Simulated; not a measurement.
# WS2: the cell at several levels of theory, part 2 of 2

The system is a WS2 bilayer, stacking AA, a generated structure that needn't be the ground state.

Plane waves. The steps go on from the part before.

## Step 3: Relaxing with r2SCAN+rVV10

Start: the result of step 2.

Contents of input.yaml:

```yaml
crystal:
  lattice:
    - [3.1571574466, 0.0, 0.0]
    - [-1.5785787233, 2.7341785525, 0.0]
    - [0.0, 0.0, 43.9001414432]
  atoms:
    - { symbol: W, position: [0.3333333333, 0.6666666667, 0.2429905541] }
    - { symbol: S, position: [0.6666666667, 0.3333333333, 0.2788617945] }
    - { symbol: S, position: [0.6666666667, 0.3333333333, 0.2070763517] }
    - { symbol: W, position: [0.3333333333, 0.6666666667, 0.3948206028] }
    - { symbol: S, position: [0.6666666667, 0.3333333333, 0.4307348052] }
    - { symbol: S, position: [0.6666666667, 0.3333333333, 0.3589493624] }
  periodic: [true, true, false]
kpoints:
  mp_grid: { grid: [12, 12, 1] }
hamiltonian:
  xc: r2scan
  dispersion: rvv10
scf:
  occupations: { method: fermi_dirac, width: 0.02 }
relax:
  f_tol: 0.005
  cell: {}
output:
  write_density: true
  write_potential: true
  elf: true
  volumetric_format: npy
```

Run with:

```sh
$ dft run input.yaml --threads 4 --pin off --max-ram 5529MiB --backend cpu --events-out ev --progress --plain --runs-dir out
```

The log of the run (excerpt; [...] marks lines left out):

```text
Warning: RAYON_NUM_THREADS=4 ignored (pool sized by the plan → 4); use --threads N
[...]
Pseudopotentials: kind: paw
Pseudopotential: W, paw, valence charge 14, recommended cutoff 500 eV (meta_gga), W.paw
Pseudopotential: S, paw, valence charge 6, recommended cutoff 500 eV (meta_gga), S.paw
Functional definition: r2SCAN+rVV10
[...]
Crystal: 6 atoms, lattice volume = 378.956 Å³
Basis set: ecut = 500 eV, 9545 PW (Γ), exchange–correlation on 108×108×1440 points (64 copies of the dense FFT grid, shifted against one another)
Bands: 32, of which v1, the nominal top of the filled ones, is band 26 counted from 1 (25 counted from 0)
Symmetry: 12 space group operations
Space group: P-6m2 (ITA 187), of the structure as read, at distance tolerance 7.2e-5 Å
k-points: 19 of 144 (time reversal used)
[...]
rVV10 density: all electrons in the spheres
[...]
SCF iter   1: F=—  HF=-24415.059900 eV  |F-HF|=—  |Δ(HF+E_count)|=         —  Δρ=4.56e-3  dr2=8.82e-2  dr2_τ=1.71e-1  ethr=1.77e-3  ⟨swp⟩=14.6  Hψ=4719  notcnv=0
[...]
WARN: The output density's exchange-correlation potential varies sharply where the density is thin. Do not read a vacuum level from v_tot or v_xc, or from such a field of the output density. On a cell that repeats whose density bears no net charge and no dipole along the vacuum's axis use [...]
--- 2D stress c σ (N/m, compression-positive) ---
        0.005436       0.000000       0.000000
        0.000000       0.005436       0.000000
        0.000000       0.000000       0.000000
  P = ½ c Tr σ = 0.0054 N/m
--- Band table (eV; the first three rows and the last of 19) ---
[...]
--- Relaxed structure (5 steps of the walk, 4 accepted, 1 SCFs on fresh bases) ---
  F+E_penalty+E_count = -24415.21706069 eV   max|allowed force component| = 2.796e-3 eV/Å   (the final SCF, on the basis selected at the relaxed cell)
  cell:  # Å, volume = 381.7718 Å³
    - [3.1688642607582356, 0.0, 0.0]
    - [-1.5844321303791178, 2.744316950961228, 0.0]
    - [0.0, 0.0, 43.9001414432]
  atoms:
    - { symbol: W, position: [0.33333333333333326, 0.6666666666666665, 0.24088486222014133] }
    - { symbol: S, position: [0.6666666666666666, 0.33333333333333326, 0.2764853688852206] }
    - { symbol: S, position: [0.6666666666666666, 0.33333333333333326, 0.20528562468001832] }
    - { symbol: W, position: [0.33333333333333326, 0.6666666666666665, 0.39692629467985874] }
    - { symbol: S, position: [0.6666666666666666, 0.33333333333333326, 0.43252553221998175] }
    - { symbol: S, position: [0.6666666666666666, 0.33333333333333326, 0.36132578801477944] }
```

It took 2.4 min on 4 threads of Arm Neoverse V2, shared host; peak memory 1.7 GiB.

Step by step:

| step | energy change (meV/atom) | largest force (eV/Å) | area (Å²/atom) |
| --- | --- | --- | --- |
| 1 | 0.0 | 0.2322 | 1.439 |
| 2* | 1.3 | 0.3170 | 1.469 |
| 3 | -2.2 | 0.0156 | 1.450 |
| 4 | -2.2 | 0.0085 | 1.449 |
| 5 | -2.2 | 0.0028 | 1.449 |
| 6 | -2.2 | 0.0028 | 1.449 |

A star marks a trial step that the optimiser took back.

The table lists every geometry solved, with passes on a fresh basis, whose energies don't compare exactly with the rows above.

|  | before | after | change |
| --- | --- | --- | --- |
| a (Å) | 3.157 | 3.169 | +0.37 % |
| area (Å²/atom) | 1.439 | 1.449 | +0.74 % |
| shortest distance (Å) | 2.409 | 2.406 | -0.11 % |
| thickness (Å) | 9.819 | 9.976 | +0.157 Å |

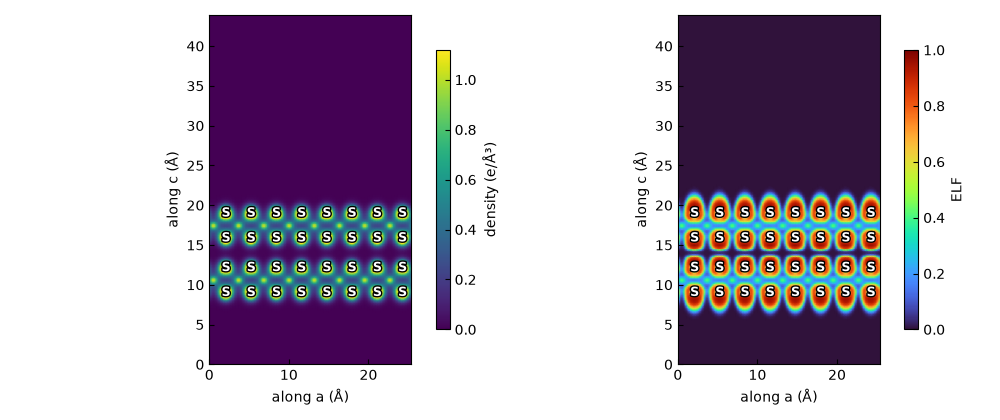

Density (left) and ELF (right) in a lattice plane of the grid's cell (edges 3.17 and 43.90 Å, at 0.333 of the third edge), which holds S. Only atoms in the plane are labelled; the density scale stops at 1.12 e/Å³. Both are smooth fields of the valence electrons: close to the nuclei they are not physical.

Maxima of ELF outside the ion cores: 0.96 beside S, off the lines to its neighbours, 0.9 Å from S; 0.87 on the S–W line, 0.8 Å from S; 0.56 between the atoms, 1.8 Å from W.

## Step 4: Relaxing with PBE-D4

Edit input.yaml of step 3 so:

```diff
@@ -16,4 +16,4 @@
 hamiltonian:
-  xc: r2scan
-  dispersion: rvv10
+  xc: pbe
+  dispersion: d4
 scf:
@@ -23,6 +23 @@
   cell: {}
-output:
-  write_density: true
-  write_potential: true
-  elf: true
-  volumetric_format: npy
```

Run with:

```sh
$ dft run input.yaml --threads 4 --pin off --max-ram 5529MiB --backend cpu --events-out ev --progress --plain --runs-dir out
```

The log of the run (excerpt; [...] marks lines left out):

```text
Warning: RAYON_NUM_THREADS=4 ignored (pool sized by the plan → 4); use --threads N
[...]
[... 4 set-up lines as earlier in the session ...]
[...]
Crystal: 6 atoms, lattice volume = 378.956 Å³
Basis set: ecut = 420 eV, 7299 PW (Γ), exchange–correlation on 48×48×600 points (8 copies of the dense FFT grid, shifted against one another)
Bands: 32, of which v1, the nominal top of the filled ones, is band 26 counted from 1 (25 counted from 0)
[... 2 set-up lines as earlier in the session ...]
k-points: 19 of 144 (time reversal used)
[...]
        0.032710      -0.000000       0.000000
        0.000000       0.032710       0.000000
        0.000000       0.000000       0.000000
  P = ½ c Tr σ = 0.0327 N/m
--- Relaxed structure (3 steps of the walk, 2 accepted, 1 SCFs on fresh bases) ---
  F+E_penalty+E_count = -24385.07610083 eV   max|allowed force component| = 3.381e-3 eV/Å   (the final SCF, on the basis selected at the relaxed cell)
  cell:  # Å, volume = 378.6942 Å³
    - [3.156065755120432, 0.0, 0.0]
    - [-1.578032877560216, 2.7332331199484114, 0.0]
    - [0.0, 0.0, 43.9001414432]
  atoms:
    - { symbol: W, position: [0.33333333333333337, 0.6666666666666667, 0.24263407753829613] }
    - { symbol: S, position: [0.6666666666666666, 0.33333333333333337, 0.27851506774357077] }
    - { symbol: S, position: [0.6666666666666666, 0.33333333333333337, 0.20672030450705436] }
    - { symbol: W, position: [0.33333333333333337, 0.6666666666666667, 0.3951770793617039] }
    - { symbol: S, position: [0.6666666666666666, 0.33333333333333337, 0.43109085239294576] }
    - { symbol: S, position: [0.6666666666666666, 0.33333333333333337, 0.35929608915642924] }
```

Run time: 27 s. Hardware: 4 threads of Arm Neoverse V2, shared host; peak memory 0.71 GiB.

Ionic steps:

| step | energy change (meV/atom) | largest force (eV/Å) | area (Å²/atom) |
| --- | --- | --- | --- |
| 1 | 0.0 | 0.0133 | 1.439 |
| 2* | 0.0 | 0.0258 | 1.438 |
| 3 | 0.0 | 0.0034 | 1.438 |
| 4 | 0.0 | 0.0034 | 1.438 |

A star marks a trial step that the optimiser took back.

The table lists every geometry solved, with passes on a fresh basis, whose energies don't compare exactly with the rows above.

|  | before | after | change |
| --- | --- | --- | --- |
| a (Å) | 3.157 | 3.156 | -0.03 % |
| area (Å²/atom) | 1.439 | 1.438 | -0.07 % |
| shortest distance (Å) | 2.409 | 2.409 | -0.01 % |
| thickness (Å) | 9.819 | 9.850 | +0.031 Å |

## Step 5: All levels compared

This closing draws on all 2 parts.

| level | a (Å) | area (Å²/atom) | SCF geometries |
| --- | --- | --- | --- |
| PBE-D3(BJ) | 3.157 | 1.439 | 9 |
| r2SCAN+rVV10 | 3.169 | 1.449 | 6 |
| PBE-D4 | 3.156 | 1.438 | 4 |

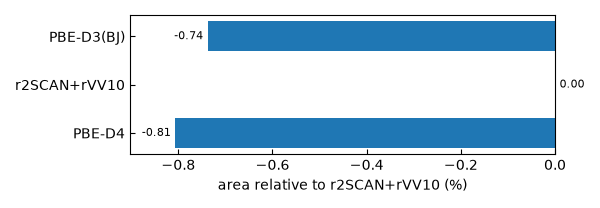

Relaxed area of each level against r2SCAN+rVV10.

The first relaxation changed the area by -23.1 % from the start. The area runs from PBE-D4 (least) to r2SCAN+rVV10 (most), a spread of 0.8 %, or 0.4 % in length if all axes shared it alike.
